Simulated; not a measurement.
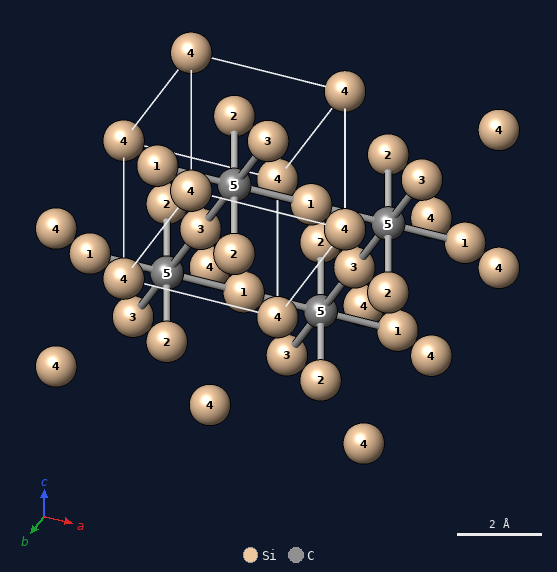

Starting structure of crystalline Si₄C (a generated structure, set up in Pm-3m) (coarse preliminary run). Style: ball-and-stick. Shown: the cell of the calculation, repeated 2 × 2 × 1 with one cell outlined, from a free direction.

Level of theory: DFT PBE, scalar-relativistic, plane waves, PAW.

The input:
```yaml
crystal:
  lattice:
    - [4.03353127, 0.0, 0.0]
    - [0.0, 4.03353127, 0.0]
    - [0.0, 0.0, 4.03353127]
  atoms:
    - { symbol: Si, position: [0.0, 0.5, 0.5] }
    - { symbol: Si, position: [0.5, 0.5, 0.0] }
    - { symbol: Si, position: [0.5, 0.0, 0.5] }
    - { symbol: Si, position: [0.0, 0.0, 0.0] }
    - { symbol: C, position: [0.5, 0.5, 0.5] }
basis:
  ecutwfc: 420
kpoints:
  mp_grid: { grid: [4, 4, 4] }
hamiltonian:
  xc: pbe
scf:
  occupations: { method: gaussian, width: 0.1 }
  lower_state_search: "off"
output:
  forces: true
  stress: true
  eigenvalues: true
relax:
  adjacent_minimum: "off"
  f_tol: 0.04
  max_steps: 70
  cell: { stress_tol: 0.4 }
```

Launched with:
```bash
dft run input.yaml --threads 1 --pin off --max-ram 2560MiB --backend cpu --events-out ev --progress --plain --runs-dir out
```

What does the optimiser find from here?

The atoms keep their places relative to the cell (all moves are under 0.005 Å). Cell: a = b = c 4.034 → 4.080 Å (+1.1 %). Volume +3.5 %. Some distances before and after: Si1–C5 2.017 → 2.040 Å. The space group stays Pm-3m (No. 221). After 2 accepted moves (3 points after the start) the energy has fallen by 6.0 meV per atom. All forces vanish by symmetry, so only the cell relaxes. Pressure: 4.24 GPa at the start and 0.11 GPa at the end. At 1 point the geometry stayed and the basis and grid were re-selected for the new cell (energy shift of 0.3 meV per atom at most each time). Cost: 6.4 s on 1 thread of AMD EPYC (Zen 3) (shared host), peak memory 0.33 GiB.

History of the run:

| step | E − E(0), meV/atom | pressure, GPa | volume, Å³/atom | note |
| --- | --- | --- | --- | --- |
| 0 | 0.00 | 4.24 | 13.125 |  |
| 1 | -5.04 | 1.46 | 13.421 |  |
| 2 | -5.70 | 0.08 | 13.582 |  |
| 3 | -6.01 | 0.11 | 13.582 | same geometry, new basis |

Final geometry:

```
Si C
1.0
     4.07982    0.00000    0.00000
     0.00000    4.07982    0.00000
     0.00000    0.00000    4.07982
Si C
4 1
Direct
  0.00000 0.50000 0.50000
  0.50000 0.50000 0.00000
  0.50000 0.00000 0.50000
  0.00000 0.00000 0.00000
  0.50000 0.50000 0.50000
```

After the run, drawn alike:

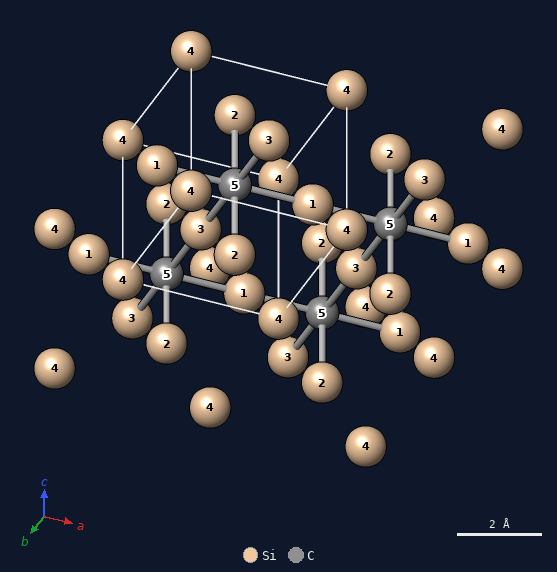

Limits of the set-up: the k-point mesh may be coarse for a cell with partly filled bands.
